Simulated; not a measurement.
Molecular dynamics of WHClF6 (part 1 of 3)

System: WHClF6.
Method: RKS LDA/def2-SVP.

It belongs to a series of runs on one base structure; here: dynamics from the highest image of the converged band. Figures and captions count atoms from 1; the log counts them from 0 in places.

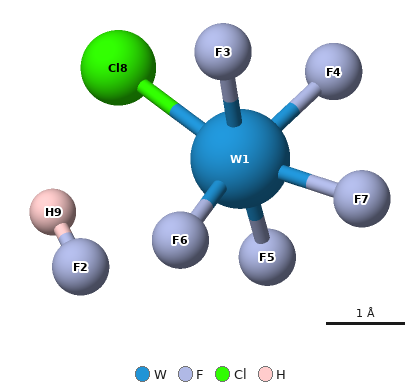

**Figure 1.** The input geometry (ball-and-stick view, seen at a tilt; atoms are numbered from 1 in the order of the input). Sticks mark near contacts. Bond lengths as drawn: Cl–W 2.35 Å, F–H 0.96 Å and F–W 1.84 to 1.85 Å.

## The input
```yaml
crystal:
  periodic: [false, false, false]
  atoms:
    - { symbol: W, position_ang: [0.263921, 0.261959, -0.143344] }
    - { symbol: F, position_ang: [0.001966, -0.245607, 2.359918] }
    - { symbol: F, position_ang: [1.917271, 0.01195, -0.931164] }
    - { symbol: F, position_ang: [0.121108, 1.750759, -1.230824] }
    - { symbol: F, position_ang: [-1.403935, 0.657931, 0.529419] }
    - { symbol: F, position_ang: [0.437466, -1.496778, 0.372537] }
    - { symbol: F, position_ang: [-0.566856, -0.496874, -1.60931] }
    - { symbol: Cl, position_ang: [1.391218, 1.765418, 1.269075] }
    - { symbol: H, position_ang: [0.479843, 0.543542, 2.621494] }
basis:
  gaussian: { orbitals: def2-SVP }
hamiltonian:
  xc: lda
md:
  timestep: 0.5
  n_steps: 200
  ensemble: nve
  temperature: 100.0
  initial_velocities: maxwell_boltzmann
  seed: 7003
```

Run on 4 threads of Arm Neoverse V1, 24 GiB of memory available, shared host.

Launch command:
```bash
dft run input.yaml --threads 4 --pin off --max-ram 5120MiB --backend cpu --events-out ev --progress --plain --runs-dir out
```

## Output
```
Engine: dft, aarch64-unknown-linux-gnu
Functional definition: SPW92
  exchange = slater_x
  correlation = pw_c
1448 factors; their error is unknown
mean field evaluation 1: about -30498.2931 eV, gradient 8.4e1 eV
mean field evaluation 2: about -30289.3682 eV, gradient 3.3e2 eV
mean field evaluation 4: about -30507.9017 eV, gradient 4.0e1 eV
mean field evaluation 8: about -30510.5723 eV, gradient 1.3e0 eV
mean field evaluation 16: about -30510.4899 eV, gradient 1.0e-2 eV
mean field -30510.48988955 eV, -1121.2398226882 hartree, gradient 5.7e-5 eV, S^2 0.000000; 0 other end points of the search recorded, 0 dependent functions left out
the calculation of the forces begins
reference -30510.48995734 eV, -1121.2398251793 hartree; 43, 43 occupied and 96, 96 virtual orbitals, 1448 factors
md step     0: t =     0.00 fs  T =   100.0 K  F+E_penalty+E_count = -30510.48988955 eV  E_kin = 0.090482 eV  conserved = -30510.39940755 eV  (33 SCF iters)
these checks for a lower state are left out or cut short: starts, cluster_reference, orbital_swaps, neighbouring_geometries, increment
1448 factors; their error is unknown
mean field -30510.48973451 eV, -1121.2398169904 hartree, gradient 1.3e-5 eV, S^2 0.000000; 0 other end points of the search recorded, 0 dependent functions left out
the calculation of the forces begins
reference -30510.48980229 eV, -1121.2398194816 hartree; 43, 43 occupied and 96, 96 virtual orbitals, 1448 factors
md step     1: t =     0.50 fs  T =    99.8 K  F+E_penalty+E_count = -30510.48973451 eV  E_kin = 0.090328 eV  conserved = -30510.39940658 eV  (31 SCF iters)
[... from here on the SCF iterations and repeated set-up lines of each step are left out, up to the last step ...]
md step     2: t =     1.00 fs  T =    99.3 K  F+E_penalty+E_count = -30510.48927858 eV  E_kin = 0.089873 eV  conserved = -30510.39940588 eV  (31 SCF iters)
md step     3: t =     1.50 fs  T =    98.5 K  F+E_penalty+E_count = -30510.48853143 eV  E_kin = 0.089126 eV  conserved = -30510.39940548 eV  (31 SCF iters)
md step     4: t =     2.00 fs  T =    97.4 K  F+E_penalty+E_count = -30510.48749952 eV  E_kin = 0.088094 eV  conserved = -30510.39940546 eV  (31 SCF iters)
md step     5: t =     2.50 fs  T =    95.9 K  F+E_penalty+E_count = -30510.48618762 eV  E_kin = 0.086782 eV  conserved = -30510.39940514 eV  (31 SCF iters)
md step     6: t =     3.00 fs  T =    94.2 K  F+E_penalty+E_count = -30510.48460462 eV  E_kin = 0.085200 eV  conserved = -30510.39940433 eV  (31 SCF iters)
md step     7: t =     3.50 fs  T =    92.1 K  F+E_penalty+E_count = -30510.48276773 eV  E_kin = 0.083365 eV  conserved = -30510.39940285 eV  (31 SCF iters)
md step     8: t =     4.00 fs  T =    89.9 K  F+E_penalty+E_count = -30510.48070477 eV  E_kin = 0.081304 eV  conserved = -30510.39940055 eV  (31 SCF iters)
md step     9: t =     4.50 fs  T =    87.4 K  F+E_penalty+E_count = -30510.47845347 eV  E_kin = 0.079055 eV  conserved = -30510.39939808 eV  (31 SCF iters)
md step    10: t =     5.00 fs  T =    84.7 K  F+E_penalty+E_count = -30510.47605538 eV  E_kin = 0.076660 eV  conserved = -30510.39939573 eV  (31 SCF iters)
md step    11: t =     5.50 fs  T =    82.0 K  F+E_penalty+E_count = -30510.47354977 eV  E_kin = 0.074156 eV  conserved = -30510.39939377 eV  (31 SCF iters)
md step    12: t =     6.00 fs  T =    79.1 K  F+E_penalty+E_count = -30510.47096782 eV  E_kin = 0.071575 eV  conserved = -30510.39939240 eV  (31 SCF iters)
md step    13: t =     6.50 fs  T =    76.2 K  F+E_penalty+E_count = -30510.46832973 eV  E_kin = 0.068938 eV  conserved = -30510.39939156 eV  (31 SCF iters)
md step    14: t =     7.00 fs  T =    73.2 K  F+E_penalty+E_count = -30510.46564615 eV  E_kin = 0.066255 eV  conserved = -30510.39939095 eV  (31 SCF iters)
md step    15: t =     7.50 fs  T =    70.2 K  F+E_penalty+E_count = -30510.46292318 eV  E_kin = 0.063533 eV  conserved = -30510.39939014 eV  (31 SCF iters)
md step    16: t =     8.00 fs  T =    67.2 K  F+E_penalty+E_count = -30510.46016917 eV  E_kin = 0.060780 eV  conserved = -30510.39938886 eV  (32 SCF iters)
md step    17: t =     8.50 fs  T =    64.1 K  F+E_penalty+E_count = -30510.45740009 eV  E_kin = 0.058013 eV  conserved = -30510.39938695 eV  (32 SCF iters)
md step    18: t =     9.00 fs  T =    61.1 K  F+E_penalty+E_count = -30510.45464172 eV  E_kin = 0.055257 eV  conserved = -30510.39938461 eV  (32 SCF iters)
md step    19: t =     9.50 fs  T =    58.1 K  F+E_penalty+E_count = -30510.45192698 eV  E_kin = 0.052545 eV  conserved = -30510.39938226 eV  (32 SCF iters)
md step    20: t =    10.00 fs  T =    55.2 K  F+E_penalty+E_count = -30510.44928992 eV  E_kin = 0.049910 eV  conserved = -30510.39938041 eV  (32 SCF iters)
md step    21: t =    10.50 fs  T =    52.4 K  F+E_penalty+E_count = -30510.44675847 eV  E_kin = 0.047379 eV  conserved = -30510.39937930 eV  (33 SCF iters)
md step    22: t =    11.00 fs  T =    49.7 K  F+E_penalty+E_count = -30510.44434987 eV  E_kin = 0.044971 eV  conserved = -30510.39937897 eV  (32 SCF iters)
md step    23: t =    11.50 fs  T =    47.2 K  F+E_penalty+E_count = -30510.44207001 eV  E_kin = 0.042691 eV  conserved = -30510.39937906 eV  (32 SCF iters)
md step    24: t =    12.00 fs  T =    44.8 K  F+E_penalty+E_count = -30510.43991780 eV  E_kin = 0.040538 eV  conserved = -30510.39937932 eV  (32 SCF iters)
md step    25: t =    12.50 fs  T =    42.6 K  F+E_penalty+E_count = -30510.43789108 eV  E_kin = 0.038512 eV  conserved = -30510.39937930 eV  (32 SCF iters)
md step    26: t =    13.00 fs  T =    40.5 K  F+E_penalty+E_count = -30510.43599219 eV  E_kin = 0.036614 eV  conserved = -30510.39937849 eV  (32 SCF iters)
md step    27: t =    13.50 fs  T =    38.5 K  F+E_penalty+E_count = -30510.43423149 eV  E_kin = 0.034854 eV  conserved = -30510.39937765 eV  (32 SCF iters)
md step    28: t =    14.00 fs  T =    36.7 K  F+E_penalty+E_count = -30510.43262314 eV  E_kin = 0.033246 eV  conserved = -30510.39937683 eV  (32 SCF iters)
md step    29: t =    14.50 fs  T =    35.1 K  F+E_penalty+E_count = -30510.43118092 eV  E_kin = 0.031804 eV  conserved = -30510.39937663 eV  (32 SCF iters)
md step    30: t =    15.00 fs  T =    33.7 K  F+E_penalty+E_count = -30510.42991077 eV  E_kin = 0.030534 eV  conserved = -30510.39937695 eV  (32 SCF iters)
md step    31: t =    15.50 fs  T =    32.5 K  F+E_penalty+E_count = -30510.42880756 eV  E_kin = 0.029430 eV  conserved = -30510.39937800 eV  (32 SCF iters)
md step    32: t =    16.00 fs  T =    31.5 K  F+E_penalty+E_count = -30510.42785410 eV  E_kin = 0.028475 eV  conserved = -30510.39937953 eV  (32 SCF iters)
md step    33: t =    16.50 fs  T =    30.6 K  F+E_penalty+E_count = -30510.42702560 eV  E_kin = 0.027645 eV  conserved = -30510.39938108 eV  (32 SCF iters)
md step    34: t =    17.00 fs  T =    29.7 K  F+E_penalty+E_count = -30510.42629672 eV  E_kin = 0.026915 eV  conserved = -30510.39938221 eV  (32 SCF iters)
md step    35: t =    17.50 fs  T =    29.0 K  F+E_penalty+E_count = -30510.42564863 eV  E_kin = 0.026266 eV  conserved = -30510.39938267 eV  (32 SCF iters)
md step    36: t =    18.00 fs  T =    28.4 K  F+E_penalty+E_count = -30510.42507310 eV  E_kin = 0.025691 eV  conserved = -30510.39938251 eV  (32 SCF iters)
md step    37: t =    18.50 fs  T =    27.8 K  F+E_penalty+E_count = -30510.42457175 eV  E_kin = 0.025190 eV  conserved = -30510.39938206 eV  (32 SCF iters)
md step    38: t =    19.00 fs  T =    27.4 K  F+E_penalty+E_count = -30510.42415075 eV  E_kin = 0.024769 eV  conserved = -30510.39938183 eV  (32 SCF iters)
md step    39: t =    19.50 fs  T =    27.0 K  F+E_penalty+E_count = -30510.42381343 eV  E_kin = 0.024431 eV  conserved = -30510.39938217 eV  (32 SCF iters)
md step    40: t =    20.00 fs  T =    26.7 K  F+E_penalty+E_count = -30510.42355434 eV  E_kin = 0.024171 eV  conserved = -30510.39938319 eV  (32 SCF iters)
md step    41: t =    20.50 fs  T =    26.5 K  F+E_penalty+E_count = -30510.42335755 eV  E_kin = 0.023973 eV  conserved = -30510.39938465 eV  (32 SCF iters)
md step    42: t =    21.00 fs  T =    26.3 K  F+E_penalty+E_count = -30510.42320040 eV  E_kin = 0.023814 eV  conserved = -30510.39938631 eV  (34 SCF iters)
md step    43: t =    21.50 fs  T =    26.2 K  F+E_penalty+E_count = -30510.42305976 eV  E_kin = 0.023672 eV  conserved = -30510.39938730 eV  (33 SCF iters)
md step    44: t =    22.00 fs  T =    26.0 K  F+E_penalty+E_count = -30510.42292053 eV  E_kin = 0.023533 eV  conserved = -30510.39938753 eV  (33 SCF iters)
md step    45: t =    22.50 fs  T =    25.9 K  F+E_penalty+E_count = -30510.42277910 eV  E_kin = 0.023392 eV  conserved = -30510.39938704 eV  (33 SCF iters)
md step    46: t =    23.00 fs  T =    25.7 K  F+E_penalty+E_count = -30510.42264305 eV  E_kin = 0.023257 eV  conserved = -30510.39938615 eV  (33 SCF iters)
md step    47: t =    23.50 fs  T =    25.6 K  F+E_penalty+E_count = -30510.42252614 eV  E_kin = 0.023141 eV  conserved = -30510.39938529 eV  (33 SCF iters)
md step    48: t =    24.00 fs  T =    25.5 K  F+E_penalty+E_count = -30510.42244159 eV  E_kin = 0.023057 eV  conserved = -30510.39938485 eV  (33 SCF iters)
md step    49: t =    24.50 fs  T =    25.4 K  F+E_penalty+E_count = -30510.42239612 eV  E_kin = 0.023011 eV  conserved = -30510.39938498 eV  (33 SCF iters)
md step    50: t =    25.00 fs  T =    25.4 K  F+E_penalty+E_count = -30510.42238782 eV  E_kin = 0.023002 eV  conserved = -30510.39938553 eV  (32 SCF iters)
md step    51: t =    25.50 fs  T =    25.4 K  F+E_penalty+E_count = -30510.42240845 eV  E_kin = 0.023022 eV  conserved = -30510.39938613 eV  (32 SCF iters)
md step    52: t =    26.00 fs  T =    25.5 K  F+E_penalty+E_count = -30510.42244911 eV  E_kin = 0.023063 eV  conserved = -30510.39938631 eV  (32 SCF iters)
md step    53: t =    26.50 fs  T =    25.6 K  F+E_penalty+E_count = -30510.42250699 eV  E_kin = 0.023121 eV  conserved = -30510.39938581 eV  (32 SCF iters)
md step    54: t =    27.00 fs  T =    25.6 K  F+E_penalty+E_count = -30510.42258964 eV  E_kin = 0.023205 eV  conserved = -30510.39938463 eV  (32 SCF iters)
md step    55: t =    27.50 fs  T =    25.8 K  F+E_penalty+E_count = -30510.42271518 eV  E_kin = 0.023332 eV  conserved = -30510.39938307 eV  (32 SCF iters)
md step    56: t =    28.00 fs  T =    26.0 K  F+E_penalty+E_count = -30510.42290772 eV  E_kin = 0.023526 eV  conserved = -30510.39938159 eV  (32 SCF iters)
md step    57: t =    28.50 fs  T =    26.3 K  F+E_penalty+E_count = -30510.42319014 eV  E_kin = 0.023810 eV  conserved = -30510.39938063 eV  (32 SCF iters)
md step    58: t =    29.00 fs  T =    26.7 K  F+E_penalty+E_count = -30510.42357745 eV  E_kin = 0.024197 eV  conserved = -30510.39938040 eV  (32 SCF iters)
md step    59: t =    29.50 fs  T =    27.3 K  F+E_penalty+E_count = -30510.42407368 eV  E_kin = 0.024693 eV  conserved = -30510.39938077 eV  (32 SCF iters)
md step    60: t =    30.00 fs  T =    28.0 K  F+E_penalty+E_count = -30510.42467377 eV  E_kin = 0.025293 eV  conserved = -30510.39938117 eV  (32 SCF iters)
md step    61: t =    30.50 fs  T =    28.7 K  F+E_penalty+E_count = -30510.42537025 eV  E_kin = 0.025989 eV  conserved = -30510.39938151 eV  (32 SCF iters)
md step    62: t =    31.00 fs  T =    29.6 K  F+E_penalty+E_count = -30510.42615928 eV  E_kin = 0.026778 eV  conserved = -30510.39938129 eV  (32 SCF iters)
md step    63: t =    31.50 fs  T =    30.6 K  F+E_penalty+E_count = -30510.42704638 eV  E_kin = 0.027666 eV  conserved = -30510.39938045 eV  (32 SCF iters)
md step    64: t =    32.00 fs  T =    31.7 K  F+E_penalty+E_count = -30510.42804669 eV  E_kin = 0.028667 eV  conserved = -30510.39937926 eV  (34 SCF iters)
md step    65: t =    32.50 fs  T =    32.9 K  F+E_penalty+E_count = -30510.42918088 eV  E_kin = 0.029803 eV  conserved = -30510.39937815 eV  (33 SCF iters)
md step    66: t =    33.00 fs  T =    34.4 K  F+E_penalty+E_count = -30510.43046816 eV  E_kin = 0.031091 eV  conserved = -30510.39937751 eV  (33 SCF iters)
md step    67: t =    33.50 fs  T =    36.0 K  F+E_penalty+E_count = -30510.43191950 eV  E_kin = 0.032542 eV  conserved = -30510.39937762 eV  (33 SCF iters)
md step    68: t =    34.00 fs  T =    37.7 K  F+E_penalty+E_count = -30510.43353371 eV  E_kin = 0.034155 eV  conserved = -30510.39937870 eV  (33 SCF iters)
md step    69: t =    34.50 fs  T =    39.7 K  F+E_penalty+E_count = -30510.43529667 eV  E_kin = 0.035917 eV  conserved = -30510.39937999 eV  (33 SCF iters)
md step    70: t =    35.00 fs  T =    41.8 K  F+E_penalty+E_count = -30510.43718690 eV  E_kin = 0.037806 eV  conserved = -30510.39938134 eV  (33 SCF iters)
md step    71: t =    35.50 fs  T =    44.0 K  F+E_penalty+E_count = -30510.43918093 eV  E_kin = 0.039799 eV  conserved = -30510.39938239 eV  (33 SCF iters)
md step    72: t =    36.00 fs  T =    46.3 K  F+E_penalty+E_count = -30510.44125930 eV  E_kin = 0.041876 eV  conserved = -30510.39938299 eV  (33 SCF iters)
md step    73: t =    36.50 fs  T =    48.7 K  F+E_penalty+E_count = -30510.44340928 eV  E_kin = 0.044026 eV  conserved = -30510.39938325 eV  (33 SCF iters)
md step    74: t =    37.00 fs  T =    51.1 K  F+E_penalty+E_count = -30510.44562346 eV  E_kin = 0.046240 eV  conserved = -30510.39938351 eV  (33 SCF iters)
md step    75: t =    37.50 fs  T =    53.6 K  F+E_penalty+E_count = -30510.44789486 eV  E_kin = 0.048511 eV  conserved = -30510.39938401 eV  (33 SCF iters)
md step    76: t =    38.00 fs  T =    56.2 K  F+E_penalty+E_count = -30510.45021193 eV  E_kin = 0.050827 eV  conserved = -30510.39938537 eV  (33 SCF iters)
md step    77: t =    38.50 fs  T =    58.8 K  F+E_penalty+E_count = -30510.45255358 eV  E_kin = 0.053166 eV  conserved = -30510.39938736 eV  (32 SCF iters)
md step    78: t =    39.00 fs  T =    61.3 K  F+E_penalty+E_count = -30510.45489021 eV  E_kin = 0.055500 eV  conserved = -30510.39938975 eV  (32 SCF iters)
md step    79: t =    39.50 fs  T =    63.9 K  F+E_penalty+E_count = -30510.45718770 eV  E_kin = 0.057796 eV  conserved = -30510.39939205 eV  (32 SCF iters)
md step    80: t =    40.00 fs  T =    66.3 K  F+E_penalty+E_count = -30510.45941415 eV  E_kin = 0.060020 eV  conserved = -30510.39939388 eV  (32 SCF iters)
md step    81: t =    40.50 fs  T =    68.7 K  F+E_penalty+E_count = -30510.46154573 eV  E_kin = 0.062151 eV  conserved = -30510.39939505 eV  (32 SCF iters)
md step    82: t =    41.00 fs  T =    70.9 K  F+E_penalty+E_count = -30510.46356944 eV  E_kin = 0.064174 eV  conserved = -30510.39939560 eV  (32 SCF iters)
md step    83: t =    41.50 fs  T =    73.0 K  F+E_penalty+E_count = -30510.46548160 eV  E_kin = 0.066086 eV  conserved = -30510.39939583 eV  (32 SCF iters)
md step    84: t =    42.00 fs  T =    75.0 K  F+E_penalty+E_count = -30510.46728237 eV  E_kin = 0.067886 eV  conserved = -30510.39939601 eV  (32 SCF iters)
md step    85: t =    42.50 fs  T =    76.9 K  F+E_penalty+E_count = -30510.46896963 eV  E_kin = 0.069573 eV  conserved = -30510.39939670 eV  (35 SCF iters)
md step    86: t =    43.00 fs  T =    78.6 K  F+E_penalty+E_count = -30510.47053288 eV  E_kin = 0.071135 eV  conserved = -30510.39939794 eV  (32 SCF iters)
md step    87: t =    43.50 fs  T =    80.2 K  F+E_penalty+E_count = -30510.47195160 eV  E_kin = 0.072552 eV  conserved = -30510.39939957 eV  (32 SCF iters)
md step    88: t =    44.00 fs  T =    81.6 K  F+E_penalty+E_count = -30510.47319760 eV  E_kin = 0.073796 eV  conserved = -30510.39940122 eV  (32 SCF iters)
md step    89: t =    44.50 fs  T =    82.7 K  F+E_penalty+E_count = -30510.47424063 eV  E_kin = 0.074838 eV  conserved = -30510.39940249 eV  (32 SCF iters)
md step    90: t =    45.00 fs  T =    83.6 K  F+E_penalty+E_count = -30510.47505545 eV  E_kin = 0.075652 eV  conserved = -30510.39940304 eV  (32 SCF iters)
md step    91: t =    45.50 fs  T =    84.2 K  F+E_penalty+E_count = -30510.47562740 eV  E_kin = 0.076225 eV  conserved = -30510.39940279 eV  (32 SCF iters)
md step    92: t =    46.00 fs  T =    84.6 K  F+E_penalty+E_count = -30510.47595443 eV  E_kin = 0.076553 eV  conserved = -30510.39940192 eV  (32 SCF iters)
md step    93: t =    46.50 fs  T =    84.7 K  F+E_penalty+E_count = -30510.47604481 eV  E_kin = 0.076644 eV  conserved = -30510.39940082 eV  (32 SCF iters)
md step    94: t =    47.00 fs  T =    84.6 K  F+E_penalty+E_count = -30510.47591183 eV  E_kin = 0.076512 eV  conserved = -30510.39939990 eV  (32 SCF iters)
md step    95: t =    47.50 fs  T =    84.2 K  F+E_penalty+E_count = -30510.47556781 eV  E_kin = 0.076168 eV  conserved = -30510.39939940 eV  (32 SCF iters)
md step    96: t =    48.00 fs  T =    83.6 K  F+E_penalty+E_count = -30510.47502051 eV  E_kin = 0.075621 eV  conserved = -30510.39939931 eV  (32 SCF iters)
md step    97: t =    48.50 fs  T =    82.8 K  F+E_penalty+E_count = -30510.47427344 eV  E_kin = 0.074874 eV  conserved = -30510.39939932 eV  (32 SCF iters)
md step    98: t =    49.00 fs  T =    81.7 K  F+E_penalty+E_count = -30510.47333000 eV  E_kin = 0.073931 eV  conserved = -30510.39939913 eV  (32 SCF iters)
md step    99: t =    49.50 fs  T =    80.5 K  F+E_penalty+E_count = -30510.47219884 eV  E_kin = 0.072801 eV  conserved = -30510.39939825 eV  (32 SCF iters)
md step   100: t =    50.00 fs  T =    79.0 K  F+E_penalty+E_count = -30510.47089854 eV  E_kin = 0.071502 eV  conserved = -30510.39939640 eV  (32 SCF iters)
md step   101: t =    50.50 fs  T =    77.4 K  F+E_penalty+E_count = -30510.46945920 eV  E_kin = 0.070065 eV  conserved = -30510.39939437 eV  (32 SCF iters)
md step   102: t =    51.00 fs  T =    75.7 K  F+E_penalty+E_count = -30510.46791723 eV  E_kin = 0.068525 eV  conserved = -30510.39939214 eV  (32 SCF iters)
md step   103: t =    51.50 fs  T =    74.0 K  F+E_penalty+E_count = -30510.46631035 eV  E_kin = 0.066920 eV  conserved = -30510.39939020 eV  (32 SCF iters)
md step   104: t =    52.00 fs  T =    72.1 K  F+E_penalty+E_count = -30510.46467004 eV  E_kin = 0.065281 eV  conserved = -30510.39938886 eV  (32 SCF iters)
md step   105: t =    52.50 fs  T =    70.3 K  F+E_penalty+E_count = -30510.46301696 eV  E_kin = 0.063629 eV  conserved = -30510.39938815 eV  (33 SCF iters)
md step   106: t =    53.00 fs  T =    68.5 K  F+E_penalty+E_count = -30510.46136044 eV  E_kin = 0.061973 eV  conserved = -30510.39938784 eV  (33 SCF iters)
md step   107: t =    53.50 fs  T =    66.7 K  F+E_penalty+E_count = -30510.45970244 eV  E_kin = 0.060315 eV  conserved = -30510.39938752 eV  (34 SCF iters)
```
